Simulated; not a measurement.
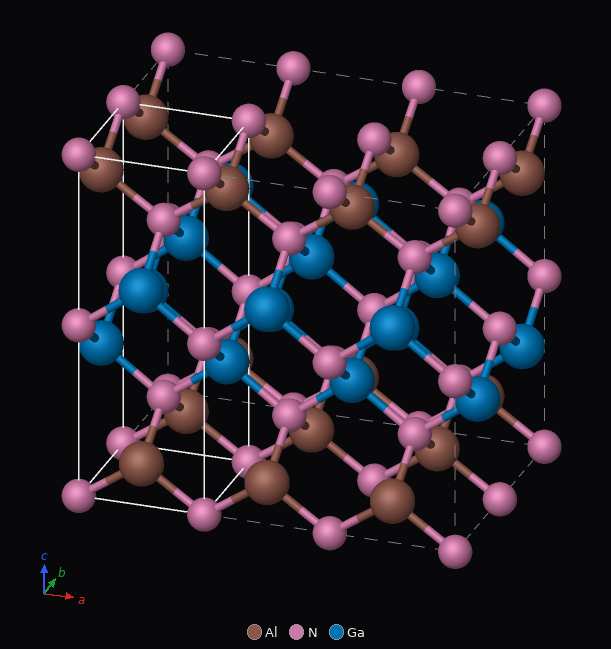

This ball-and-stick model is shown from a general direction. The picture spans 3×2×1 cells, one conventional unit cell being drawn with solid lines.

AlGaN2, space group P-4m2 (No. 115), a = 3.14 Å, b = 3.14 Å, c = 8.85 Å, α = 90.00°, β = 90.00°, γ = 90.00°.

The numbers come from an electronic-structure code, difference of finished runs, DFT, PBE0, plane waves, PAW, using an energy cutoff of 420 eV.

Question: Is the electronic structure metallic or gapped?

Answer: An insulator at this level, with a gap of 4.77 eV.

It goes back to a structure type filled with these elements by a generator (whether the compound takes this form wasn't checked). Earlier steps of the study may have refined or changed the cell and positions. It was the input of a calculation with the program.
